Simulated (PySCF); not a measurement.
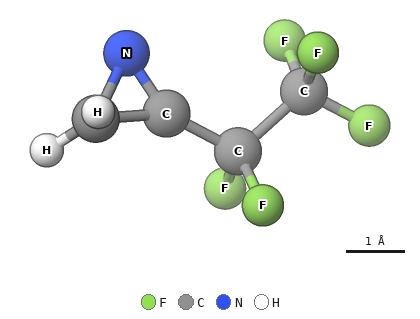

**Figure 1.** The input geometry (ball-and-stick view, seen at a tilt).

## Excited-state calculation of C$_{4}$H$_{2}$F$_{5}$N

System: C$_{4}$H$_{2}$F$_{5}$N, SMILES FC(F)(F)C(F)(F)C1=NC1.
Method: TDDFT PBE0/def2-SVPD, vertical, gas phase, core orbitals frozen in the response (PySCF 2.14.0).

The geometry comes from this level: GFN2-xTB.

### The program's output
```
coarse grid: 12080 points
cycle   1  E = -706.0030671615  dE =  1.880e+00  |g| = 1.095e+00  |ddm| = 4.939e+00
cycle   2  E = -705.6046979375  dE =  3.984e-01  |g| = 1.902e+00  |ddm| = 3.278e+00
cycle   3  E = -706.2144878204  dE = -6.098e-01  |g| = 1.907e-01  |ddm| = 2.382e+00
cycle   4  E = -706.2188041687  dE = -4.316e-03  |g| = 1.269e-01  |ddm| = 4.272e-01
cycle   5  E = -706.2222168985  dE = -3.413e-03  |g| = 1.966e-02  |ddm| = 2.030e-01
cycle   6  E = -706.2222874163  dE = -7.052e-05  |g| = 6.091e-03  |ddm| = 3.733e-02
cycle   7  E = -706.2222945637  dE = -7.147e-06  |g| = 1.180e-03  |ddm| = 8.592e-03
final grid: 124592 points
cycle   8  E = -706.3149730512  dE = -4.183e-05  |g| = 7.797e-03  |ddm| = 9.698e-02
cycle   9  E = -706.3149627689  dE =  1.028e-05  |g| = 1.121e-02  |ddm| = 2.484e-02
cycle  10  E = -706.3149847055  dE = -2.194e-05  |g| = 1.025e-03  |ddm| = 1.276e-02
cycle  11  E = -706.3149848920  dE = -1.865e-07  |g| = 4.911e-04  |ddm| = 2.103e-03
cycle  12  E = -706.3149849373  dE = -4.533e-08  |g| = 1.678e-04  |ddm| = 8.790e-04
cycle  13  E = -706.3149849431  dE = -5.739e-09  |g| = 3.941e-05  |ddm| = 3.196e-04
cycle  14  E = -706.3149849434  dE = -3.356e-10  |g| = 1.071e-05  |ddm| = 7.605e-05
```

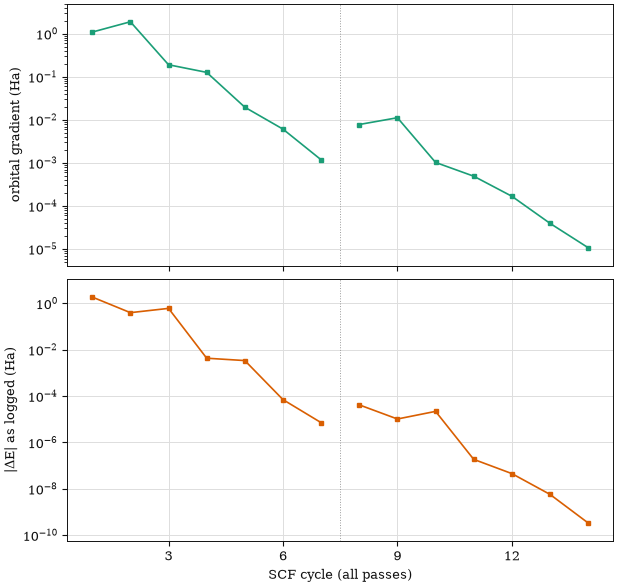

**Figure 2.** Convergence of the self-consistent field: orbital gradient and size of the energy change against the SCF cycle. The dotted line marks the change from a coarse to the final integration grid. The first 7 cycles use a coarse grid, the final grid takes over at cycle 8, and the field converges after 14 cycles in all.

```
converged SCF energy = -706.3149849434

Static polarisability (au): isotropic 55.849, principal 47.660 52.839 67.049

Singlet excitations
state   eV       nm        f      main configurations
  1   4.7947    258.6   0.00056   H->L 0.99
  2   6.5943    188.0   0.05417   H-1->L 0.94
  3   7.4921    165.5   0.00137   H-2->L 0.76, H-3->L 0.21
  4   8.1671    151.8   0.09338   H->L+1 0.93
  5   8.1876    151.4   0.00626   H-3->L 0.73, H-2->L 0.22
  6   8.6623    143.1   0.02043   H->L+2 0.53, H->L+3 0.28, H->L+4 0.10

Triplet excitations (Tamm-Dancoff, eV): 4.0084 4.2337
```

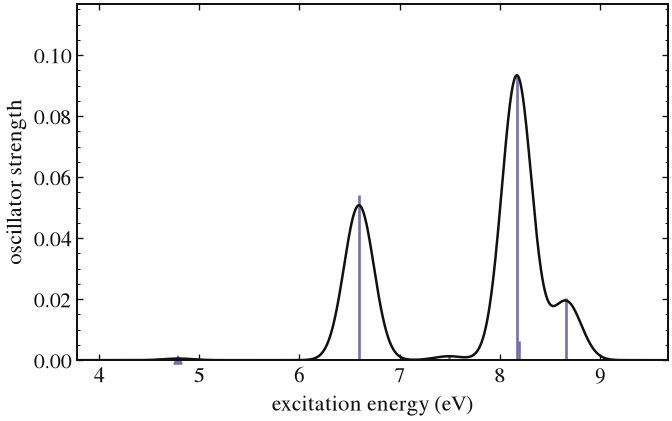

**Figure 3.** Computed excitations as sticks (degenerate states added up, dark ones marked on the axis), with a Gaussian envelope of 0.35 eV full width at half maximum, scaled to the tallest. Of the 6 states the lowest lies at 4.79 eV (f = 0.001); the strongest line is at 8.17 eV, or 152 nm (f = 0.093).

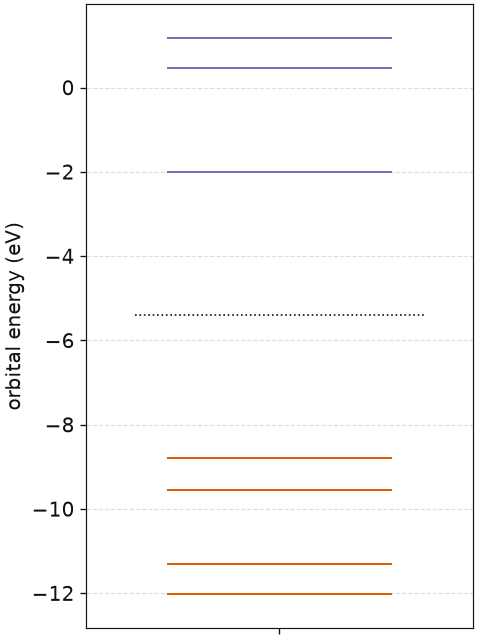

**Figure 4.** Orbital energies near the frontier; the dotted line parts filled from empty levels, and levels within 0.02 eV of each other stand side by side. Highest filled −8.80 eV, lowest empty −2.00 eV, 6.80 eV apart.

This output came from the following input.

### Input file
```
{"job": {"kind": "uv", "xc": "PBE0", "basis": "def2-SVPD", "nstates": 6, "ntriplets": 2}, "charge": 0, "multiplicity": 1}
F      2.837382    -0.523036     0.147234
C      1.730622     0.208903     0.188034
F      1.903552     1.264842    -0.599259
F      1.572069     0.644971     1.438233
C      0.484489    -0.612926    -0.257910
F      0.417006    -1.734329     0.496873
F      0.677074    -1.022341    -1.534241
C     -0.755183     0.181213    -0.148240
N     -1.241381     1.330991    -0.233703
C     -2.190590     0.207567     0.084269
H     -2.569144     0.154265     1.094485
H     -2.864697    -0.100806    -0.701802
```

The first line tells a small driver script what to run in PySCF; the rest is the geometry in Å.

Launched with:
```bash
OMP_NUM_THREADS=1 python <driver script> task.json out
```

### Results in brief

```tsv
quantity	value
outcome	converged
total energy	−706.314985 hartree
HOMO	−8.80 eV
LUMO	−2.00 eV
dipole moment	1.91 D
mean polarisability	55.85 a.u.
lowest singlet excitation	4.79 eV
hardware	1 CPU thread, shared host
wall time	35 s
peak memory	0.94 GiB
```

Hardware used: one thread of AMD EPYC 7B13. The machine was shared with other jobs.
